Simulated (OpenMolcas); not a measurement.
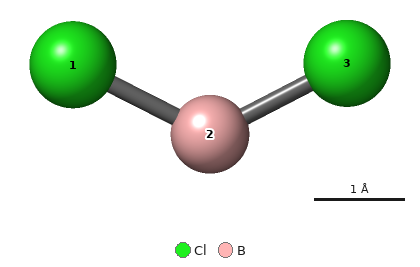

Fig. 1: The structure (ball-and-stick view, seen on its broad side; atoms are numbered from 1 in the order of the input).

**BCl2 (charge +1): single-point calculation**

The run: single-point calculation of BCl2, charge +1. Method and program: FCI/STO-3G, RHF (OpenMolcas 26.06).

The geometry is that of the parent species in another charge or spin state. The geometry comes from this level: PBE0-D4/def2-TZVP.

Input
```
&GATEWAY
  BasLib
  $CurrDir
  Coord
  3
  angstrom
  Cl       0.371500      -1.525600       0.030000
  B       -0.463900      -0.050300      -0.256900
  Cl       0.081500       1.511100       0.213700
  Basis
  STO-3G
  Group
  NoSym

&SEWARD

&RASSCF
  FileOrb
  $CurrDir/step1.ScfOrb
  Spin
  1
  Nactel
  16 0 0
  Inactive
  11
  Ras2
  12
  CIRoot
  3 3 1
  OrbListing
  Nothing
  OrbAppear
  Compact
  CIOnly
```

Run on 1 thread of Arm Neoverse V1, 24 GiB of memory available, shared host.

Launched with:
```bash
export MOLCAS_MEM=1860
pymolcas step2.input > step2.log
```

The program's output
```
--- Start Module: gateway ---

                                              &GATEWAY

                       available to each process: 1.9 GB of memory, 1 thread

 Basis Set     1 Label: CL.STO-3G
 Basis set is read from library:.
 basistype.tbl is not found

 Basis Set     2 Label: B.STO-3G
 Basis set is read from library:.
 basistype.tbl is not found

 Basis Set     3 Label: CL.STO-3G
 Basis set is read from library:.
 basistype.tbl is not found

++    Symmetry information:
      ---------------------

                    Character Table for C1

                             E
                    a        1  x, y, xy, Rz, z, xz, Ry, yz, Rx, I
--

++    Basis set information:
      ----------------------

      Basis set label: CL.STO-3G.........

      Electronic valence basis set:
      ------------------
      Associated Effective Charge  17.000000 au
      Associated Actual Charge     17.000000 au
      Nuclear Model: Point charge

      Shell  nPrim  nBasis  Cartesian Spherical Contaminant
         s       9       3        X
         p       6       2        X

      Basis set label: B.STO-3G.........

      Electronic valence basis set:
      ------------------
      Associated Effective Charge   5.000000 au
      Associated Actual Charge      5.000000 au
      Nuclear Model: Point charge

      Shell  nPrim  nBasis  Cartesian Spherical Contaminant
         s       6       2        X
         p       3       1        X

      Basis set label: CL.STO-3G.........

      Electronic valence basis set:
      ------------------
      Associated Effective Charge  17.000000 au
      Associated Actual Charge     17.000000 au
      Nuclear Model: Point charge

      Shell  nPrim  nBasis  Cartesian Spherical Contaminant
         s       9       3        X
         p       6       2        X
--

++    Molecular structure info:
      -------------------------

                    ************************************************
                    **** Cartesian Coordinates / bohr, angstrom ****
                    ************************************************

     Center  Label                x              y              z                     x              y              z
        1      CL1              0.702033      -2.882966       0.056692              0.371500      -1.525600       0.030000
        2      B2              -0.876644      -0.095053      -0.485471             -0.463900      -0.050300      -0.256900
        3      CL3              0.154013       2.855565       0.403834              0.081500       1.511100       0.213700

                    ***************************************
                    *    InterNuclear Distances / bohr    *
                    ***************************************

               1 CL1           2 B2            3 CL3
    1 CL1      0.000000
    2 B2       3.249403        0.000000
    3 CL3      5.775082        3.249502        0.000000

                    *******************************************
                    *    InterNuclear Distances / angstrom    *
                    *******************************************

               1 CL1           2 B2            3 CL3
    1 CL1      0.000000
    2 B2       1.719510        0.000000
    3 CL3      3.056042        1.719563        0.000000
--

            Nuclear Potential Energy            102.35907844 au

--- Stop Module: gateway /rc=_RC_ALL_IS_WELL_ ---

--- Start Module: seward ---

                                              &SEWARD

                       available to each process: 1.9 GB of memory, 1 thread

               SEWARD will generate:
                  Multipole Moment integrals up to order  2
                  Kinetic Energy integrals
                  Nuclear Attraction integrals (point charge)
                  One-Electron Hamiltonian integrals
                  Velocity integrals
                  Orbital angular momentum around (  0.2506  -0.0248   0.1329 )
                  Velocity quadrupole around (  0.2506  -0.0248   0.1329 )
                  Two-Electron Repulsion integrals

                   Integrals are discarded if absolute value <: 1.00E-14
                   Integral cutoff threshold is set to       <: 1.00E-16

            Nuclear Potential Energy            102.35907844 au

      Basis set specifications :
      Symmetry species         a
      Basis functions           23

--- Stop Module: seward /rc=_RC_ALL_IS_WELL_ ---

--- Start Module: rasscf ---

                                              &RASSCF

                       available to each process: 1.9 GB of memory, 1 thread

      Header of the ONEINT file:
      --------------------------

      OrdInt status: non-squared

      Cartesian coordinates in angstrom:
      -----------------------------------------------------
      No.  Label        X            Y            Z
      -----------------------------------------------------
       1   CL1        0.37150000  -1.52560000   0.03000000
       2   B2        -0.46390000  -0.05030000  -0.25690000
       3   CL3        0.08150000   1.51110000   0.21370000
      -----------------------------------------------------
      Nuclear repulsion energy =  102.35907844

++    Wave function specifications:
      -----------------------------

      Number of closed shell electrons          22
      Number of electrons in active shells      16
      Max number of holes in RAS1 space          0
      Max nr of electrons in RAS3 space          0
      Number of inactive orbitals               11
      Number of active orbitals                 12
      Number of secondary orbitals               0
      Spin quantum number                      0.0
      State symmetry                             1
--

++    Orbital specifications:
      -----------------------

      Symmetry species                           1
                                                 a
      Frozen orbitals                            0
      Inactive orbitals                         11
      Active orbitals                           12
      RAS1 orbitals                              0
      RAS2 orbitals                             12
      RAS3 orbitals                              0
      Secondary orbitals                         0
      Deleted orbitals                           0
      Number of basis functions                 23
--

++    CI expansion specifications:
      ----------------------------

      Number of CSFs                         70785
      Number of spin combinations           122760
      Number of determinants                245025
      Number of root(s) required                 3
      Root chosen for geometry opt.              3
      CI roots used                              1     2     3
      weights                                0.333 0.333 0.333
      highest root included in the CI            3
      max. size of the explicit Hamiltonian    200
--

++    Optimization specifications:
      ----------------------------

      RASSCF algorithm: Conventional
      Maximum number of macro iterations       200
      Maximum number of SX iterations          100
      Threshold for RASSCF energy            1.000E-08
      Threshold for max MO rotation          1.000E-01
      Threshold for max BLB element          1.000E-04
      Level shift parameter                  5.000E-01
      Make Quasi-Newton update
--

      The MO-coefficients are taken from the file:
      step1.ScfOrb
      Title: SCF orbitals

      Total molecular charge    1.00

      ************************************************************************************************************************
      *                                            Wave function control section                                             *
      ************************************************************************************************************************

                                         CASCI only, no orbital optimization will be done.
                                         -------------------------------------------------

          iter iter root      energy       change     param      element    value   shift minimum  type update hh:mm:ss
 Nr of preliminary CI iterations:  16
        1   1    0    0  -933.23998377    0.00E+00   0.00E+00   11  22 1 -2.73E-02*  0.00   0.00    SX    NO    0:00:27

      ************************************************************************************************************************
                                                      Wave function printout:
                       occupation of active orbitals, and spin coupling of open shells (u,d: Spin up or down)
      ************************************************************************************************************************

      Note: transformation to natural orbitals
      has been made, which may change the order of the CSFs.

      printout of CI-coefficients larger than  0.05 for root  1
      energy=    -933.336125
      conf/sym  111111111111     Coeff  Weight
             1  222222220000   0.94773 0.89819
            12  222222uudd00   0.05260 0.00277
           106  22222u22d000  -0.10297 0.01060
           319  2222u2220d00  -0.07688 0.00591
           533  222u22u2dd00   0.05236 0.00274
           549  222u222ud0d0   0.05604 0.00314
          1366  222220222000  -0.08731 0.00762
          1542  2222ud22ud00  -0.06318 0.00399
          1766  222u2d22u00d  -0.06198 0.00384
          1891  22u22d222000   0.06285 0.00395
          2420  222202220200  -0.05569 0.00310

      printout of CI-coefficients larger than  0.05 for root  2
      energy=    -933.193181
      conf/sym  111111111111     Coeff  Weight
             3  222222u2d000   0.91127 0.83041
           108  22222ud22000   0.18108 0.03279
           321  2222u2d2ud00   0.14175 0.02009
           323  2222u2u2dd00  -0.10595 0.01122
           339  2222u22ud0d0  -0.05040 0.00254
           391  2222u222000d   0.06505 0.00423
           603  222u22d2u00d   0.08858 0.00785
           605  222u22u2d00d   0.09345 0.00873
           738  22u222d22000  -0.11964 0.01431
          1158  u22222d22000   0.05763 0.00332
          1544  2222udu22d00  -0.06225 0.00388
          2422  222202u2d200  -0.06936 0.00481
          5992  222uu222d0d0   0.06025 0.00363
          6041  222uu2u2dd0d  -0.05042 0.00254

      printout of CI-coefficients larger than  0.05 for root  3
      energy=    -933.190645
      conf/sym  111111111111     Coeff  Weight
             2  2222222ud000  -0.89806 0.80652
             8  222222u20d00  -0.16031 0.02570
           107  22222u2d2000  -0.21247 0.04514
           113  22222uu2dd00  -0.09792 0.00959
           129  22222u2ud0d0  -0.06129 0.00376
           181  22222u22000d   0.05239 0.00274
           320  2222u22dud00  -0.07786 0.00606
           526  222u2222d000  -0.06035 0.00364
           602  222u222du00d  -0.08443 0.00713
           604  222u222ud00d  -0.08944 0.00800
           737  22u2222d2000   0.10374 0.01076
          1157  u222222d2000  -0.05562 0.00309
          1369  222220u22d00  -0.05238 0.00274
          5236  222u2u22d0d0   0.05101 0.00260

      Natural orbitals and occupation numbers for root  1
      sym 1:   1.998992   1.999081   1.981763   1.959140   1.970044   1.940998   1.982497   1.985724   0.074833   0.049764
               0.029337   0.027827

      Natural orbitals and occupation numbers for root  2
      sym 1:   1.999032   1.999040   1.977194   1.971167   1.911585   1.994485   1.023819   1.993772   1.000512   0.072746
               0.033237   0.023412

      Natural orbitals and occupation numbers for root  3
      sym 1:   1.998950   1.998891   1.976840   1.971798   1.975183   1.937800   1.948194   1.068069   0.979869   0.082822
               0.037930   0.023655

      ************************************************************************************************************************
      *                                                    Final results                                                     *
      ************************************************************************************************************************

++    Final optimization conditions:
      ------------------------------

      Average CI energy                            -933.23998377
      RASSCF energy for state  3                   -933.19064539
      Super-CI energy                                 0.00000000
      RASSCF energy change                            0.00000000
      Max change in MO coefficients               0.000E+00
      Max non-diagonal density matrix element     0.000E+00
      Maximum BLB matrix element                 -2.726E-02
      (orbital pair  11,  22 in symmetry   1)
      Norm of electronic gradient            4.001E-02
--

      Final state energy(ies):
      ------------------------

::    RASSCF root number  1 Total energy:   -933.33612463
::    RASSCF root number  2 Total energy:   -933.19318130
::    RASSCF root number  3 Total energy:   -933.19064539
      Von Neumann Entropy (Root   1) =  0.61497

      Mulliken population analysis for root number:  1
      -----------------------------------------------

++    Molecular charges:
      ------------------

      Mulliken charges per centre
      ---------------------------

                CL1     B2      CL3
      Total   16.7702  4.4597 16.7702

      N-E      0.2298  0.5403  0.2298

      Total electronic charge=   38.000000

      Total            charge=    1.000000
--

      Expectation values of various properties for root number:  1
      -----------------------------------------------------------

++    Molecular properties:
      ---------------------

      Charge (e):
                      =    1.0000
      Dipole Moment (debye):
      Origin of the operator (angstrom)=    0.1326   -0.0131    0.0703
                   X= -2.0276E+00               Y= -1.2656E-01               Z= -1.1123E+00           Total=  2.3161E+00
      Center of Charge (angstrom)
                     X=   -0.28952635               Y=   -0.03945480               Z=   -0.16124261
      Quadrupole Moment (debye*angstrom):
      Origin of the operator (angstrom)=    0.1326   -0.0131    0.0703
                  XX= -2.4105E+01              XY= -2.3216E-01              XZ=  1.1081E+00              YY= -2.2414E+01
                  YZ=  2.9892E-01              ZZ= -2.5565E+01
      In traceless form (debye*angstrom)
                  XX= -1.1489E-01              XY= -3.4825E-01              XZ=  1.6622E+00              YY=  2.4204E+00
                  YZ=  4.4838E-01              ZZ= -2.3055E+00
--

      Von Neumann Entropy (Root   2) =  1.45086

      Mulliken population analysis for root number:  2
      -----------------------------------------------

++    Molecular charges:
      ------------------

      Mulliken charges per centre
      ---------------------------

                CL1     B2      CL3
      Total   16.6697  4.6606 16.6697

      N-E      0.3303  0.3394  0.3303

      Total electronic charge=   38.000000

      Total            charge=    1.000000
--

      Expectation values of various properties for root number:  2
      -----------------------------------------------------------

++    Molecular properties:
      ---------------------

      Charge (e):
                      =    1.0000
      Dipole Moment (debye):
      Origin of the operator (angstrom)=    0.1326   -0.0131    0.0703
                   X= -2.9436E-01               Y= -1.7748E-02               Z= -1.6142E-01           Total=  3.3618E-01
      Center of Charge (angstrom)
                     X=    0.07131745               Y=   -0.01680006               Z=    0.03673181
      Quadrupole Moment (debye*angstrom):
      Origin of the operator (angstrom)=    0.1326   -0.0131    0.0703
                  XX= -2.6567E+01              XY= -5.4127E-01              XZ= -1.2192E+00              YY= -2.0189E+01
                  YZ=  1.8252E-01              ZZ= -2.5068E+01
      In traceless form (debye*angstrom)
                  XX= -3.9385E+00              XY= -8.1191E-01              XZ= -1.8288E+00              YY=  5.6283E+00
                  YZ=  2.7378E-01              ZZ= -1.6898E+00
--

      Von Neumann Entropy (Root   3) =  1.49925

      Mulliken population analysis for root number:  3
      -----------------------------------------------

++    Molecular charges:
      ------------------

      Mulliken charges per centre
      ---------------------------

                CL1     B2      CL3
      Total   16.6837  4.6326 16.6837

      N-E      0.3163  0.3674  0.3163

      Total electronic charge=   38.000000

      Total            charge=    1.000000
--

      Expectation values of various properties for root number:  3
      -----------------------------------------------------------

++    Molecular properties:
      ---------------------

      Charge (e):
                      =    1.0000
      Dipole Moment (debye):
      Origin of the operator (angstrom)=    0.1326   -0.0131    0.0703
                   X= -5.7183E-01               Y= -3.5198E-02               Z= -3.1365E-01           Total=  6.5315E-01
      Center of Charge (angstrom)
                     X=    0.01355001               Y=   -0.02043319               Z=    0.00503739
      Quadrupole Moment (debye*angstrom):
      Origin of the operator (angstrom)=    0.1326   -0.0131    0.0703
                  XX= -2.6121E+01              XY= -6.6040E-01              XZ= -3.2558E-02              YY= -1.9275E+01
                  YZ=  4.1920E-01              ZZ= -2.6169E+01
      In traceless form (debye*angstrom)
                  XX= -3.3995E+00              XY= -9.9060E-01              XZ= -4.8838E-02              YY=  6.8700E+00
                  YZ=  6.2880E-01              ZZ= -3.4705E+00
--

      Average orbitals are written to the RASORB file
      Natural orbitals for root   1 are written to the RASORB.1 file
      Natural orbitals for root   2 are written to the RASORB.2 file
      Natural orbitals for root   3 are written to the RASORB.3 file
      Spin density orbitals for root   1 are written to the SPDORB.1 file
      Spin density orbitals for root   2 are written to the SPDORB.2 file
      Spin density orbitals for root   3 are written to the SPDORB.3 file

--- Stop Module: rasscf /rc=_RC_ALL_IS_WELL_ ---
           step2.SpdOrb.1 step2.SpdOrb.2 step2.SpdOrb.3 xmldump
--- Module rasscf spent 32 seconds ---

.##################.
.# Happy landing! #.
.##################.

    Timing: Wall=33.24 User=32.02 System=1.21
```

Summary

```json
{"quantity": "outcome", "value": "converged"}
{"quantity": "total energy", "value": "−933.336125 hartree"}
{"quantity": "basis functions", "value": "23"}
{"quantity": "wall time", "value": "34 s"}
{"quantity": "peak memory", "value": "0.37 GiB"}
```
